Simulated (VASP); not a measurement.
# Whole or split: adsorption on zinc-blende InP(110), part 3 of 3

Do small molecules bind whole or split on this face, and how strongly? Model: zinc-blende InP(110), 2 x 1, eight layers.

VASP 6.6.1, plane waves and PAW; the level of theory is named at each step.

So far: The starting structure; Relax the state, PBE; Potential of the state, PBE; Free molecule: HF, PBE.

## Step 7: Other level, r2SCAN+rVV10

The geometry is held, and the energy is taken at another level.

Level: r2SCAN with rVV10; plane waves and PAW (In_d, P, F, H).

System, named by how it was started: HF on zinc-blende InP(110), 2 x 1, eight layers. The cell holds 34 atoms: 16 In, 16 P, 1 F and 1 H. Cell: a = 8.400 Å, b = 5.939 Å, c = 30.992 Å, α = 90.0°, β = 90.0°, γ = 90.0°. It derives from InP. Vacuum lies along c.

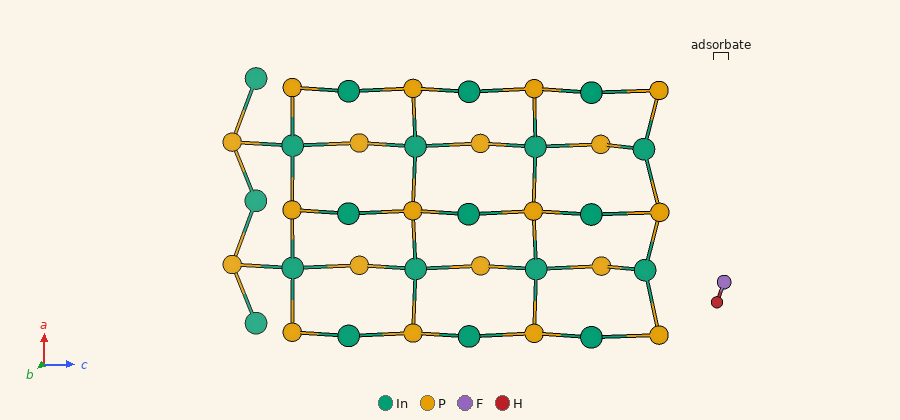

The cell at the end of this step (indium teal, phosphorus orange, fluorine purple, hydrogen red). Some periodic images of atoms are drawn too.

Contents of INCAR:

```
SYSTEM = In16P16HF
PREC = Normal
ENCUT = 400
EDIFF = 1E-05
NELM = 120
ISMEAR = 0
SIGMA = 0.05
LREAL = Auto
ALGO = Normal
METAGGA = R2SCAN
LUSE_VDW = .TRUE.
IVDW_NL = 2
BPARAM = 11.95
CPARAM = 0.0093
LASPH = .TRUE.
NBANDS = 172
LORBIT = 11
LWAVE = .FALSE.
LCHARG = .FALSE.
NCORE = 4
IDIPOL = 3
LDIPOL = .TRUE.
DIPOL = 0.5 0.5 0.481
ISYM = 0
```

Contents of POSCAR:

```
In16P16HF
1.0
    8.3996196310      0.0000000000      0.0000000000
    0.0000000000      5.9394280000      0.0000000000
    0.0000000000      0.0000000000     30.9917411890
In P F H
16 16 1 1
Direct
    0.0016326316      0.0571580332      0.2431267354
    0.0010028249      0.9894255584      0.3642816940
    0.0024718751      0.9888013226      0.4979547452
    0.0028873600      0.9916906574      0.6339199281
    0.5016961940      0.0571449589      0.2428904416
    0.5008551329      0.9893242286      0.3640313352
    0.5019909104      0.9894880500      0.4974291715
    0.5042921654      0.9849923589      0.6337477325
    0.2506954230      0.4858761152      0.2922846628
    0.2510847768      0.4880876422      0.4288275156
    0.2542458949      0.4896721865      0.5627168779
    0.2560694263      0.5524306391      0.6848808954
    0.7508632295      0.4859818747      0.2922341982
    0.7513968904      0.4880782963      0.4286515848
    0.7540221332      0.4915533991      0.5619598927
    0.7506124732      0.5553033881      0.6836897189
    0.2515107427      0.2652383576      0.2207972516
    0.2509165656      0.2396272912      0.3614713359
    0.2521259905      0.2374313119      0.4961102741
    0.2546736200      0.2347332257      0.6301940171
    0.7517931500      0.2652337819      0.2207422500
    0.7509360285      0.2394340961      0.3613645565
    0.7525684599      0.2366108140      0.4957976517
    0.7524049696      0.2368337685      0.6294207906
    0.0009776274      0.7346846959      0.2966656186
    0.0013930347      0.7365141923      0.4308119743
    0.0042168970      0.7404290006      0.5653606176
    0.0020446726      0.7641034248      0.7045541316
    0.5009564233      0.7345079504      0.2964136624
    0.5013653222      0.7361579926      0.4305166299
    0.5037520885      0.7400664097      0.5645990773
    0.5040819150      0.7695009036      0.7055151524
    0.2063970266      0.4898498650      0.7714227974
    0.1297804424      0.6063198913      0.7657938129
```

Contents of KPOINTS:

```
Automatic mesh
0
Monkhorst-Pack
2 2 1
0 0 0
```

PAW data sets: In_d, P, F and H (PBE family, release 64).

On the command line:

```sh
$ mpirun -np 4 vasp_std
```

Log:

```text
[banner, memory and clock lines left out]
running    4 mpi-ranks, on    1 nodes
[...]
|                                                                             |
|               ----> ADVICE to this user running VASP <----                  |
|                                                                             |
|     You have switched on vdW-DFT.                                           |
|     This routine was written and supplied by Jiri Klimes. We recommend      |
|     that you carefully read and cite the following publications:            |
|       J. Klimes, D.R. Bowler, A. Michelides                                 |
|          J. Phys.: Cond Matt. 22 022201 (2010)                              |
|       J. Klimes, D.R. Bowler, A. Michelides                                 |
|          Phys. Rev. B. 83, 195131 (2011)                                    |
|     and references therein.                                                 |
|                                                                             |

[...]
DAV:  17    -0.513260475938E+03   -0.99972E-03   -0.18642E-04   608   0.305E-02    0.129E-02
Total rVV10 correction in eV:      8.8588587   328.2114827
DAV:  18    -0.513260746733E+03   -0.27079E-03   -0.26562E-05   552   0.162E-02    0.942E-03
Total rVV10 correction in eV:      8.8589377   328.2114165
DAV:  19    -0.513261001630E+03   -0.25490E-03   -0.23935E-05   544   0.156E-02    0.424E-03
Total rVV10 correction in eV:      8.8589515   328.2114045
DAV:  20    -0.513261135078E+03   -0.13345E-03   -0.26647E-05   544   0.119E-02    0.256E-03
Total rVV10 correction in eV:      8.8589108   328.2114068
DAV:  21    -0.513261180986E+03   -0.45907E-04   -0.43497E-06   480   0.783E-03    0.166E-03
Total rVV10 correction in eV:      8.8588563   328.2114134
DAV:  22    -0.513261210195E+03   -0.29209E-04   -0.29068E-06   464   0.769E-03    0.151E-03
Total rVV10 correction in eV:      8.8588282   328.2114194
DAV:  23    -0.513261225247E+03   -0.15053E-04   -0.16219E-06   432   0.445E-03    0.142E-03
Total rVV10 correction in eV:      8.8588106   328.2114213
DAV:  24    -0.513261234690E+03   -0.94427E-05   -0.13180E-06   416   0.487E-03
Total rVV10 correction in eV:      8.8587656   328.2114406
Total rVV10 correction in eV:      8.8587864   328.2114256
   1 F= -.51326123E+03 E0= -.51326123E+03  d E =-.340629E-20
```

Elapsed: 5.2 min, on 4 MPI ranks of Intel Xeon 6975P-C (Granite Rapids), shared host; peak memory 1.9 GiB; 14 min of CPU time.

OUTCAR, selected parts (step 7):

```text
  Total      -15.3324626     -8.9189075     -4.7368983      0.1402627     -0.0678802     -0.2797376
  in kB      -15.8881115     -9.2421289     -4.9085636      0.1453459     -0.0703401     -0.2898753
  external PRESSURE =     -10.0129347 kB  Pullay stress =       0.0000000 kB

 POSITION                                       TOTAL-FORCE (eV/Angst)
 -----------------------------------------------------------------------------------
      0.01371      0.33949      7.53492        -0.000530      0.061141     -0.027562
      0.00842      5.87662     11.28972         0.006549     -0.014119     -0.012618
      0.02076      5.87291     15.43248        -0.009282      0.009072     -0.000090
      0.02425      5.89008     19.64628        -0.000230      0.008015      0.054819
      4.21406      0.33941      7.52760         0.005385      0.057751     -0.022471
      4.20699      5.87602     11.28196        -0.000346     -0.015210     -0.009585
      4.21653      5.87699     15.41620        -0.006767     -0.004310      0.003762
      4.23586      5.85029     19.64095         0.011789     -0.002812      0.061414
      2.10575      2.88583      9.05841         0.000955      0.007622     -0.056317
      2.10902      2.89896     13.29011        -0.004723     -0.002440     -0.000419
      2.13557      2.90837     17.43958        -0.002856     -0.010618      0.006641
      2.15089      3.28112     21.22565        -0.002815      0.030261      0.134979
      6.30697      2.88645      9.05685        -0.002554      0.006465     -0.054459
      6.31145      2.89891     13.28466        -0.007457     -0.004088      0.002312
[...]
-----------------------------------------------------------------------------------
    total drift:                               -0.131497     -0.074193      0.042874

  FREE ENERGIE OF THE ION-ELECTRON SYSTEM (eV)
  ---------------------------------------------------
  free  energy   TOTEN  =      -513.2612346901 eV

  energy  without entropy=     -513.2612346901  energy(sigma->0) =     -513.26123469

[... 2 parts as in an earlier step ...]

[... 1 further part left out ...]
[key lines of the parts left out:]
E-fermi :   0.0366
```

This run gave:

```
energy(sigma→0) of the program : -513.2612 eV
```

## Step 8: The energy by hand

For “HF, whole”, from the relaxed energies at PBE+D3(BJ): [-147.691 − (-139.478) − (1) × (-7.904)] = -0.31 eV.

## Step 9: The whole series

The other members went through these steps as far as the tables show, with one cutoff; 43 runs are not shown, of which 11 ended short or failed. The session took 38 core hours (wall time by ranks) on a shared machine.

Adsorption energy against the free molecule; static energies, no zero-point or thermal terms; gaps and levels are left out, since the shifted mesh misses the zone centre.

| state | from state | gas taken up (+) or given off (-) | energy, PBE+D3(BJ) (eV) | energy, r2SCAN+rVV10 (eV) |
| --- | --- | --- | --- | --- |
| clean |  |  |  |  |
| H2O, whole | clean | +1 H2O | -0.75 | -0.85 |
| H2O, split | clean | +1 H2O | -0.47 | -0.62 |
| HF, whole | clean | +1 HF | -0.31 | -0.36 |
| HF, split | clean | +1 HF | -0.97 | -1.14 |
| HCl, whole | clean | +1 HCl | -0.30 | -0.31 |
| HCl, split | clean | +1 HCl | -1.49 | -1.64 |
| NH3, split | clean | +1 NH3 | -0.13 | -0.23 |
| H2S, whole | clean | +1 H2S | -0.79 | -0.79 |
| H2S, split | clean | +1 H2S | -1.07 | -1.14 |

A blank entry does not apply, was not run or did not finish.

| state | nearest pair between the added atoms and the rest | its distance (Å) | residual force where the relaxation ended short (eV/Å) |
| --- | --- | --- | --- |
| clean |  |  |  |
| H2O, whole | O-In | 2.42 | 0.09 |
| H2O, split | H-P | 1.43 |  |
| HF, whole | H-P | 2.37 |  |
| HF, split | H-P | 1.42 |  |
| HCl, whole | H-P | 2.46 |  |
| HCl, split | H-P | 1.42 |  |
| NH3, split | H-P | 1.43 | 0.07 |
| H2S, whole | H-P | 2.36 |  |
| H2S, split | H-P | 1.42 |  |

## Step 10: Results

- H2O, whole: binding -0.75 eV
- H2O, split: binding -0.47 eV
- HF, whole: binding -0.31 eV
- HF, split: binding -0.97 eV
- HCl, whole: binding -0.30 eV
- HCl, split: binding -1.49 eV
- NH3, split: binding -0.13 eV
- H2S, whole: binding -0.79 eV
- H2S, split: binding -1.07 eV

In words: At PBE+D3(BJ), taking the lower tabled end of each molecule, HCl binds most strongly (-1.49 eV) and, of those with both ends, H2O least (-0.75 eV). The split start ends lower for HF, HCl and H2S. The whole start ends lower for H2O. The names give the start; a molecule may split or join in the relaxation. r2SCAN+rVV10 on the same geometries moves the energies by -0.18 to 0.01 eV. Begun but not finished, and so missing from tables and rankings: NH3, whole. Relaxations that ended short were kept, and marked by their residual force, under a picked 0.12 eV/Å. Energies that differ by a few hundredths of an eV are ties at this force threshold. One start was relaxed for each state, in a small cell at high coverage; entropy of the gases, which favours steps that give off gas, is left out.

[Lines on the potential files, build, host, timing and source positions are cut from VASP's logs without a mark.]

[Logs are printed without paths, hosts, clocks, repeated set-up lines and the standing remarks that a program may print on its own settings, such as how far it seeks lower states.]

[Hosts, paths, dates, database ids (printed as entryN), source tags and the programs' standing remarks are cut or masked in the printed files.]

[In band tables of VASP the shares of atoms and orbitals are scaled to a sum of 1 inside the atoms' spheres.]
